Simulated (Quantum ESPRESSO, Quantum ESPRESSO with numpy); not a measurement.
## Al5Ga3N8 (alloy, x = 0.375, one random ordering in a cell of 16 atoms, cell built by hand): Seebeck coefficient, 600 K against p-type doping, fitted and tested on a withheld row

The structure was built from a prototype and need not be the compound's stable phase.

System: Al5Ga3N8 (alloy, x = 0.375, one random ordering in a cell of 16 atoms, cell built by hand), 5 Al, 3 Ga and 8 N in the cell, space group I-4m2. Cell as run: a = 6.253, b = 6.253, c = 6.253 Å, angles 119.9, 119.9, 90.1°, 16 atoms.

Method: DFT PBEsol, scalar-relativistic, plane waves, GBRV ultrasoft pseudopotentials (Quantum ESPRESSO 7.5). Settings shared by all rows: cutoff 45 Ry. Semilocal functionals usually give gaps that are too small, and light masses that are too light along with them. Spin–orbit coupling is left out, which can shift and split bands of the heavier elements.

Mean of the diagonal.

Computed values, one withheld:

```tsv
p-type doping (cm⁻³)	Seebeck coefficient, 600 K (μV/K)
1.000e17	966.3
1.000e18	?
3.000e18	673.2
1.000e19	569.6
3.000e19	475.3
1.000e20	372.8
3.000e20	281.2
1.000e21	185.9
```

**Question.** Fit the rows given and predict the Seebeck coefficient, 600 K at p-type doping = 1.000e18 cm⁻³.

**Law.** For a non-degenerate semiconductor the Seebeck coefficient moves by (k/e) ln 10 = 198 μV/K for each decade of carriers, a straight line in log10 n. Only rows with |S| over 200 μV/K (a picked bound, near the onset of degeneracy) and past any maximum of |S| are used. In symbols, S = c0 + c1 log10 n, with Seebeck coefficient, 600 K in μV/K.

**Fit.** Least squares on 6 rows: the means are 19.0718 for log10 n and 556.4 for the value; the sums about the means are Sxx = 7.65163 and Sxy = -1509.64. So c1 = Sxy/Sxx = -197.297 and c0 = 556.4 − c1 × 19.0718 = 4319.21.

```tsv
p-type doping (cm⁻³)	log10 n	computed	fit	computed − fit
1.000e17	17	966.3	965.16	1.14
3.000e18	18.477	673.2	673.75	-0.55
1.000e19	19	569.6	570.57	-0.97
3.000e19	19.477	475.3	476.46	-1.16
1.000e20	20	372.8	373.27	-0.47
3.000e20	20.477	281.2	279.16	2.04
```

The slope is -197 μV/K a decade, 99 % of the non-degenerate 198.

**Prediction.** At p-type doping = 1.000e18 cm⁻³, log10 n = 18, so the law predicts 767.86 μV/K. The computed value is 767.9 μV/K, within one unit of its last digit of the prediction. The row lies between fitted rows, so this is an interpolation. The miss is of the size of the rounding of the printed values.

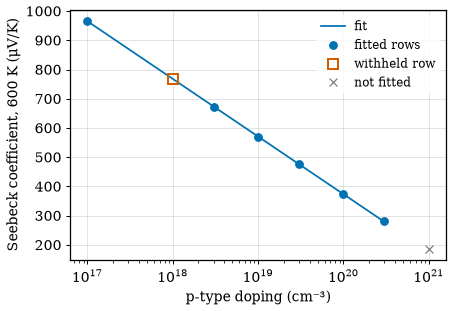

The rows, the fitted law and the withheld row.

Wall times in the study that this comes from, which may hold more runs than are used here (Quantum ESPRESSO's pw.x, PBEsol, Al5Ga3N8, 16 atoms, cutoff 45 Ry), all on 4 MPI ranks of Arm Neoverse V2, shared host:

| run | k-mesh | dense mesh | runs | wall time |
| --- | --- | --- | --- | --- |
| SCF | 4×4×4 | – | 2 | 69 to 74 s each |
| cell relaxation | 4×4×4 | – | 1 | 7.1 min |
| states at fixed density | 10×10×10 | 10×10×10 | 1 | 5.9 min |
| bands at fixed density | – | – | 2 | 4 to 4.3 min each |

Each time is that of one step. Some steps read the files of earlier runs, which need not all be listed here.

[Launcher and loader lines and one remark on files are left out of these logs.]

[Logs are printed without paths, hosts, clocks, repeated set-up lines and the standing remarks that a program may print on its own settings, such as how far it seeks lower states.]

[Hosts, paths, dates, database ids (printed as entryN), source tags and the programs' standing remarks are cut or masked in the printed files.]
